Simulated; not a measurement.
# Run report: WH4BrClO2F2, nudged elastic band (part 1 of 2)

- system: WH4BrClO2F2
- method: RHF/def2-SVP

The run did not end well. It belongs to a series of runs on one base structure; here: band between the two ends.

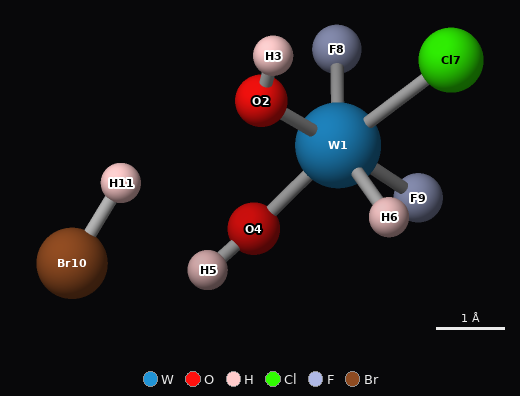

**Figure 1.** The input geometry (ball-and-stick view, seen at a tilt; atoms are numbered from 1 in the order of the input). Sticks mark near contacts.

Outcome

| quantity | value |
| --- | --- |
| outcome | not converged |
| barrier, forward (band not converged) | 4.056 eV |
| barrier, backward | 4.177 eV |
| hardware | 4 threads of Arm Neoverse V1, 24 GiB of memory available, shared host |
| wall time | 17 min (CPU time 65 min) |
| peak memory | 0.65 GiB |

What went wrong

The run did not converge: “NEB band did not converge after 60 iterations: max|band force component| = 3.05e0 eV/Å (threshold 5.0e-2); raise `neb.max_iterations` in a new run, which can start from the last band evaluated (`neb.initial_path`, with `crystal.atoms` and `neb.final_atoms` set to its first and last images), add images, or start from endpoints closer to local minima …” Its last values are not results.

Input file
```yaml
crystal:
  periodic: [false, false, false]
  atoms:
    - { symbol: W, position_ang: [-0.142821, -0.609288, -0.159269] }
    - { symbol: O, position_ang: [-0.947552, -0.15392, 1.463767] }
    - { symbol: H, position_ang: [-1.776934, -0.454959, 1.8124] }
    - { symbol: O, position_ang: [1.110152, 0.643907, 0.189425] }
    - { symbol: H, position_ang: [1.420315, 1.478358, 0.522841] }
    - { symbol: H, position_ang: [-1.026656, 0.513698, -1.037559] }
    - { symbol: Cl, position_ang: [-2.195554, -1.684551, -0.662785] }
    - { symbol: F, position_ang: [0.447507, -2.350374, 0.23118] }
    - { symbol: F, position_ang: [0.567273, -0.922092, -1.846038] }
    - { symbol: Br, position_ang: [0.635242, 2.987248, 2.772165] }
    - { symbol: H, position_ang: [-0.203973, 1.851472, 2.792973] }
basis:
  gaussian: { orbitals: def2-SVP }
hamiltonian:
  xc: hf
neb:
  order_check: false
  images: 5
  f_tol: 0.05
  max_iterations: 60
  final_atoms:
    - { symbol: W, position_ang: [-0.0488368, 0.19626632, -0.01565141] }
    - { symbol: O, position_ang: [-1.02293906, 0.0160915, 2.11024459] }
    - { symbol: H, position_ang: [-1.35787575, -0.86224742, 2.25613357] }
    - { symbol: O, position_ang: [1.65097714, -0.03410129, -0.72857342] }
    - { symbol: H, position_ang: [2.3161382, -0.52346814, -0.26131997] }
    - { symbol: H, position_ang: [0.89557292, 0.75925379, 1.20824055] }
    - { symbol: Cl, position_ang: [-2.1517747, -0.85143534, -0.39556445] }
    - { symbol: F, position_ang: [0.39620577, -1.47033059, 0.76121361] }
    - { symbol: F, position_ang: [-0.27679868, 0.88217617, -1.72320974] }
    - { symbol: Br, position_ang: [-0.80901196, 2.54807802, 0.53496594] }
    - { symbol: H, position_ang: [-1.70465808, 0.63921598, 2.33262074] }
  initial_path:
    images:
      - { positions_ang: [[-0.142821, -0.609288, -0.159269], [-0.947552, -0.15392, 1.463767], [-1.776934, -0.454959, 1.8124], [1.110152, 0.643907, 0.189425], [1.420315, 1.478358, 0.522841], [-1.026656, 0.513698, -1.037559], [-2.195554, -1.684551, -0.662785], [0.447507, -2.350374, 0.23118], [0.567273, -0.922092, -1.846038], [0.635242, 2.987248, 2.772165], [-0.203973, 1.851472, 2.792973]] }
      - { positions_ang: [[-0.08720029, -0.41751746, -0.10035849], [-0.62921362, -0.00819434, 1.73761878], [-1.46062602, -0.34573963, 2.10061193], [1.38119096, 0.54911151, 0.1183842], [1.76268833, 0.81971477, 0.37527197], [-0.79327557, 0.88690901, -0.76448159], [-2.23561238, -1.29595012, -0.41913337], [0.43203549, -2.17601641, 0.2444777], [0.39065994, -0.71148021, -1.83557576], [-0.36047281, 2.46450631, 2.08500359], [-0.51317503, 1.53415557, 2.53728104]] }
      - { positions_ang: [[-0.03157958, -0.22574693, -0.04144798], [-0.31087524, 0.13753132, 2.01147057], [-1.14431803, -0.23652026, 2.38882387], [1.65222992, 0.45431601, 0.0473434], [2.10506166, 0.16107154, 0.22770294], [-0.55989514, 1.26012002, -0.49140417], [-2.27567076, -0.90734923, -0.17548175], [0.41656398, -2.00165882, 0.2577754], [0.21404688, -0.50086841, -1.82511353], [-1.35618762, 1.94176462, 1.39784217], [-0.82237705, 1.21683913, 2.28158907]] }
      - { positions_ang: [[0.02404112, -0.03397639, 0.01746253], [0.00746314, 0.28325698, 2.28532235], [-0.82801005, -0.12730088, 2.6770358], [1.92326887, 0.35952052, -0.02369741], [2.44743498, -0.49757169, 0.08013391], [-0.32651472, 1.63333103, -0.21832676], [-2.31572914, -0.51874835, 0.06816988], [0.40109246, -1.82730122, 0.27107311], [0.03743382, -0.29025662, -1.81465129], [-2.35190242, 1.41902294, 0.71068076], [-1.13157908, 0.8995227, 2.02589711]] }
      - { positions_ang: [[-0.00025152, 0.04277118, 0.00642455], [-0.33600426, 0.19420182, 2.2269631], [-1.00463195, -0.37228306, 2.53673506], [1.83250496, 0.22831325, -0.25865608], [2.40366939, -0.50620384, -0.03368405], [0.08084783, 1.34197195, 0.25719568], [-2.26107766, -0.62964401, -0.08640823], [0.39946357, -1.70831101, 0.43445327], [-0.06731034, 0.10055431, -1.78417078], [-1.8376056, 1.79537463, 0.65210915], [-1.32260541, 0.8127538, 2.12813832]] }
      - { positions_ang: [[-0.02454416, 0.11951875, -0.00461343], [-0.67947166, 0.10514666, 2.16860385], [-1.18125385, -0.61726524, 2.39643431], [1.74174105, 0.09710598, -0.49361475], [2.35990379, -0.51483599, -0.14750201], [0.48821038, 1.05061287, 0.73271811], [-2.20642618, -0.74053968, -0.24098634], [0.39783467, -1.5893208, 0.59783344], [-0.17205451, 0.49136524, -1.75369026], [-1.32330878, 2.17172633, 0.59353755], [-1.51363175, 0.72598489, 2.23037953]] }
      - { positions_ang: [[-0.0488368, 0.19626632, -0.01565141], [-1.02293906, 0.0160915, 2.11024459], [-1.35787575, -0.86224742, 2.25613357], [1.65097714, -0.03410129, -0.72857342], [2.3161382, -0.52346814, -0.26131997], [0.89557292, 0.75925379, 1.20824055], [-2.1517747, -0.85143534, -0.39556445], [0.39620577, -1.47033059, 0.76121361], [-0.27679868, 0.88217617, -1.72320974], [-0.80901196, 2.54807802, 0.53496594], [-1.70465808, 0.63921598, 2.33262074]] }
```

Command:
```bash
dft run input.yaml --threads 4 --pin off --max-ram 5120MiB --backend cpu --events-out ev --progress --plain --runs-dir out
```

What the program printed
```
Engine: dft, aarch64-unknown-linux-gnu
Functional definition: HF
  exchange = exact_x
  correlation = 0
1637 factors; integrals over basis functions are off by at most 2.2e-4 eV
mean field evaluation 1: about -93831.2455 eV, gradient 7.0e1 eV
mean field evaluation 2: about -93831.4858 eV, gradient 7.1e1 eV
mean field evaluation 4: about -93841.0783 eV, gradient 5.7e0 eV
mean field evaluation 8: about -93841.2212 eV, gradient 8.1e-1 eV
mean field evaluation 16: about -93841.2252 eV, gradient 2.5e-5 eV
mean field -93841.22516350 eV, -3448.6014168915 hartree, gradient 2.5e-5 eV, S^2 0.000000; 0 other end points of the search recorded, 0 dependent functions left out
the calculation of the forces begins
reference -93841.22516350 eV, -3448.6014168915 hartree; 52, 52 occupied and 106, 106 virtual orbitals, 1637 factors
1640 factors; integrals over basis functions are off by at most 9.6e-4 eV
mean field -93841.34689537 eV, -3448.6058904554 hartree, gradient 1.9e-5 eV, S^2 0.000000; 0 other end points of the search recorded, 0 dependent functions left out
[... from here on the field's lines of each further geometry are left out, up to the last ...]
NEB iter   1: max|band force component| = 1.010e2 eV/Å  barrier→ = 21.5877 eV  barrier← = 21.7094 eV  Δτ_max = 0.2000 Å  (824 SCF iters)
NEB iter   2: max|band force component| = 2.142e1 eV/Å  barrier→ = 5.8464 eV  barrier← = 5.9682 eV  Δτ_max = 0.2000 Å  (306 SCF iters)
NEB iter   3: max|band force component| = 1.272e1 eV/Å  barrier→ = 4.6008 eV  barrier← = 4.7225 eV  Δτ_max = 0.1996 Å  (279 SCF iters)
NEB iter   4: max|band force component| = 3.256e0 eV/Å  barrier→ = 4.0406 eV  barrier← = 4.1624 eV  Δτ_max = 0.1993 Å  (284 SCF iters)
NEB iter   5: max|band force component| = 1.626e0 eV/Å  barrier→ = 3.9613 eV  barrier← = 4.0830 eV  Δτ_max = 0.2000 Å  (286 SCF iters)
NEB iter   6: max|band force component| = 1.775e0 eV/Å  barrier→ = 3.7509 eV  barrier← = 3.8726 eV  Δτ_max = 0.2000 Å  (275 SCF iters)
NEB iter   7: max|band force component| = 1.002e0 eV/Å  barrier→ = 3.2680 eV  barrier← = 3.3898 eV  Δτ_max = 0.1972 Å  (291 SCF iters)
NEB iter   8: max|band force component| = 1.953e0 eV/Å  barrier→ = 2.8936 eV  barrier← = 3.0153 eV  Δτ_max = 0.1004 Å  (285 SCF iters)
NEB iter   9: max|band force component| = 1.403e0 eV/Å  barrier→ = 2.7191 eV  barrier← = 2.8408 eV  Δτ_max = 0.0998 Å  (282 SCF iters)
NEB iter  10: max|band force component| = 1.796e0 eV/Å  barrier→ = 2.5778 eV  barrier← = 2.6996 eV  Δτ_max = 0.0500 Å  (276 SCF iters)
NEB iter  11: max|band force component| = 1.393e0 eV/Å  barrier→ = 2.4839 eV  barrier← = 2.6057 eV  Δτ_max = 0.1000 Å  (268 SCF iters)
NEB iter  12: max|band force component| = 7.711e-1 eV/Å  barrier→ = 2.3186 eV  barrier← = 2.4404 eV  Δτ_max = 0.1996 Å  (270 SCF iters)
NEB iter  13: max|band force component| = 6.373e-1 eV/Å  barrier→ = 2.0894 eV  barrier← = 2.2111 eV  Δτ_max = 0.1987 Å  (277 SCF iters)
NEB iter  14: max|band force component| = 9.081e-1 eV/Å  barrier→ = 1.9329 eV  barrier← = 2.0546 eV  Δτ_max = 0.0997 Å  (277 SCF iters)
NEB iter  15: max|band force component| = 6.681e-1 eV/Å  barrier→ = 1.8303 eV  barrier← = 1.9521 eV  Δτ_max = 0.1000 Å  (273 SCF iters)
NEB iter  16: max|band force component| = 6.150e-1 eV/Å  barrier→ = 1.7327 eV  barrier← = 1.8545 eV  Δτ_max = 0.1001 Å  (274 SCF iters)
NEB iter  17: max|band force component| = 6.566e-1 eV/Å  barrier→ = 1.6561 eV  barrier← = 1.7778 eV  Δτ_max = 0.1001 Å  (270 SCF iters)
NEB iter  18: max|band force component| = 8.561e-1 eV/Å  barrier→ = 1.6093 eV  barrier← = 1.7311 eV  Δτ_max = 0.1006 Å  (269 SCF iters)
NEB iter  19: max|band force component| = 1.152e0 eV/Å  barrier→ = 1.5727 eV  barrier← = 1.6944 eV  Δτ_max = 0.2000 Å  (268 SCF iters)
NEB iter  20: max|band force component| = 1.722e0 eV/Å  barrier→ = 1.5277 eV  barrier← = 1.6494 eV  Δτ_max = 0.2000 Å  (273 SCF iters)
NEB iter  21: max|band force component| = 1.963e0 eV/Å  barrier→ = 1.5536 eV  barrier← = 1.6754 eV  Δτ_max = 0.1967 Å  (276 SCF iters)
NEB iter  22: max|band force component| = 2.200e0 eV/Å  barrier→ = 1.8163 eV  barrier← = 1.9380 eV  Δτ_max = 0.2000 Å  (271 SCF iters)
NEB iter  23: max|band force component| = 2.044e0 eV/Å  barrier→ = 2.1426 eV  barrier← = 2.2644 eV  Δτ_max = 0.2000 Å  (279 SCF iters)
NEB iter  24: max|band force component| = 1.446e0 eV/Å  barrier→ = 2.6216 eV  barrier← = 2.7433 eV  Δτ_max = 0.2000 Å  (273 SCF iters)
NEB iter  25: max|band force component| = 8.699e-1 eV/Å  barrier→ = 3.0714 eV  barrier← = 3.1931 eV  Δτ_max = 0.2000 Å  (272 SCF iters)
NEB iter  26: max|band force component| = 1.016e0 eV/Å  barrier→ = 3.5501 eV  barrier← = 3.6719 eV  Δτ_max = 0.1013 Å  (277 SCF iters)
NEB iter  27: max|band force component| = 1.081e0 eV/Å  barrier→ = 3.7326 eV  barrier← = 3.8543 eV  Δτ_max = 0.1013 Å  (278 SCF iters)
NEB iter  28: max|band force component| = 1.005e0 eV/Å  barrier→ = 3.8398 eV  barrier← = 3.9615 eV  Δτ_max = 0.2000 Å  (283 SCF iters)
NEB iter  29: max|band force component| = 1.075e0 eV/Å  barrier→ = 4.0319 eV  barrier← = 4.1537 eV  Δτ_max = 0.2000 Å  (292 SCF iters)
NEB iter  30: max|band force component| = 1.369e0 eV/Å  barrier→ = 4.1604 eV  barrier← = 4.2821 eV  Δτ_max = 0.1974 Å  (291 SCF iters)
NEB iter  31: max|band force component| = 1.831e0 eV/Å  barrier→ = 4.3604 eV  barrier← = 4.4821 eV  Δτ_max = 0.1972 Å  (302 SCF iters)
NEB iter  32: max|band force component| = 3.052e0 eV/Å  barrier→ = 4.3551 eV  barrier← = 4.4769 eV  Δτ_max = 0.2000 Å  (314 SCF iters)
NEB iter  33: max|band force component| = 3.325e0 eV/Å  barrier→ = 3.8797 eV  barrier← = 4.0014 eV  Δτ_max = 0.2000 Å  (316 SCF iters)
NEB iter  34: max|band force component| = 2.295e0 eV/Å  barrier→ = 3.3402 eV  barrier← = 3.4619 eV  Δτ_max = 0.2000 Å  (311 SCF iters)
NEB iter  35: max|band force component| = 1.558e0 eV/Å  barrier→ = 2.8391 eV  barrier← = 2.9608 eV  Δτ_max = 0.2000 Å  (311 SCF iters)
NEB iter  36: max|band force component| = 2.778e0 eV/Å  barrier→ = 2.7818 eV  barrier← = 2.9036 eV  Δτ_max = 0.1011 Å  (320 SCF iters)
NEB iter  37: max|band force component| = 3.097e0 eV/Å  barrier→ = 2.9515 eV  barrier← = 3.0732 eV  Δτ_max = 0.2000 Å  (308 SCF iters)
NEB iter  38: max|band force component| = 3.827e0 eV/Å  barrier→ = 3.1873 eV  barrier← = 3.3090 eV  Δτ_max = 0.1996 Å  (317 SCF iters)
NEB iter  39: max|band force component| = 3.481e0 eV/Å  barrier→ = 2.5268 eV  barrier← = 2.6485 eV  Δτ_max = 0.2000 Å  (324 SCF iters)
NEB iter  40: max|band force component| = 2.821e0 eV/Å  barrier→ = 2.2729 eV  barrier← = 2.3946 eV  Δτ_max = 0.2000 Å  (318 SCF iters)
NEB iter  41: max|band force component| = 2.236e0 eV/Å  barrier→ = 1.9989 eV  barrier← = 2.1207 eV  Δτ_max = 0.1991 Å  (331 SCF iters)
NEB iter  42: max|band force component| = 1.639e0 eV/Å  barrier→ = 2.1160 eV  barrier← = 2.2377 eV  Δτ_max = 0.1992 Å  (315 SCF iters)
NEB iter  43: max|band force component| = 1.878e0 eV/Å  barrier→ = 2.3807 eV  barrier← = 2.5025 eV  Δτ_max = 0.2000 Å  (327 SCF iters)
NEB iter  44: max|band force component| = 2.291e0 eV/Å  barrier→ = 2.7139 eV  barrier← = 2.8356 eV  Δτ_max = 0.2000 Å  (323 SCF iters)
NEB iter  45: max|band force component| = 2.471e0 eV/Å  barrier→ = 2.9084 eV  barrier← = 3.0302 eV  Δτ_max = 0.2000 Å  (364 SCF iters)
NEB iter  46: max|band force component| = 3.360e0 eV/Å  barrier→ = 3.1089 eV  barrier← = 3.2306 eV  Δτ_max = 0.2000 Å  (336 SCF iters)
NEB iter  47: max|band force component| = 6.654e0 eV/Å  barrier→ = 3.2521 eV  barrier← = 3.3738 eV  Δτ_max = 0.1003 Å  (337 SCF iters)
NEB iter  48: max|band force component| = 1.601e0 eV/Å  barrier→ = 3.2588 eV  barrier← = 3.3806 eV  Δτ_max = 0.2000 Å  (325 SCF iters)
NEB iter  49: max|band force component| = 1.638e0 eV/Å  barrier→ = 3.2888 eV  barrier← = 3.4106 eV  Δτ_max = 0.2000 Å  (336 SCF iters)
NEB iter  50: max|band force component| = 1.691e0 eV/Å  barrier→ = 3.2241 eV  barrier← = 3.3458 eV  Δτ_max = 0.1004 Å  (332 SCF iters)
NEB iter  51: max|band force component| = 1.094e0 eV/Å  barrier→ = 3.1385 eV  barrier← = 3.2602 eV  Δτ_max = 0.2000 Å  (334 SCF iters)
NEB iter  52: max|band force component| = 6.963e-1 eV/Å  barrier→ = 2.8338 eV  barrier← = 2.9556 eV  Δτ_max = 0.2000 Å  (324 SCF iters)
NEB iter  53: max|band force component| = 6.144e-1 eV/Å  barrier→ = 2.6013 eV  barrier← = 2.7230 eV  Δτ_max = 0.2000 Å  (322 SCF iters)
NEB iter  54: max|band force component| = 7.949e-1 eV/Å  barrier→ = 2.4919 eV  barrier← = 2.6136 eV  Δτ_max = 0.2000 Å  (319 SCF iters)
NEB iter  55: max|band force component| = 1.400e0 eV/Å  barrier→ = 2.4883 eV  barrier← = 2.6100 eV  Δτ_max = 0.2000 Å  (321 SCF iters)
NEB iter  56: max|band force component| = 1.889e0 eV/Å  barrier→ = 2.5740 eV  barrier← = 2.6957 eV  Δτ_max = 0.2000 Å  (321 SCF iters)
NEB iter  57: max|band force component| = 2.301e0 eV/Å  barrier→ = 2.8581 eV  barrier← = 2.9798 eV  Δτ_max = 0.2000 Å  (327 SCF iters)
NEB iter  58: max|band force component| = 2.748e0 eV/Å  barrier→ = 3.2754 eV  barrier← = 3.3971 eV  Δτ_max = 0.2000 Å  (326 SCF iters)
NEB iter  59: max|band force component| = 2.938e0 eV/Å  barrier→ = 3.8409 eV  barrier← = 3.9626 eV  Δτ_max = 0.2000 Å  (335 SCF iters)
the calculation of the forces begins
reference -93842.74203009 eV, -3448.6571607106 hartree; 52, 52 occupied and 106, 106 virtual orbitals, 1642 factors
these checks for a lower state are left out or cut short: starts, cluster_reference, orbital_swaps, neighbouring_geometries, increment
1632 factors; integrals over basis functions are off by at most 8.7e-4 eV
mean field evaluation 3136: about -93840.6200 eV, gradient 2.9e1 eV
mean field -93841.40725322 eV, -3448.6081085655 hartree, gradient 1.5e-5 eV, S^2 0.000000; 0 other end points of the search recorded, 0 dependent functions left out
the calculation of the forces begins
reference -93841.40725322 eV, -3448.6081085655 hartree; 52, 52 occupied and 106, 106 virtual orbitals, 1632 factors
NEB iter  60: max|band force component| = 3.053e0 eV/Å  barrier→ = 4.0557 eV  barrier← = 4.1774 eV  Δτ_max = 0.1961 Å  (334 SCF iters)
```
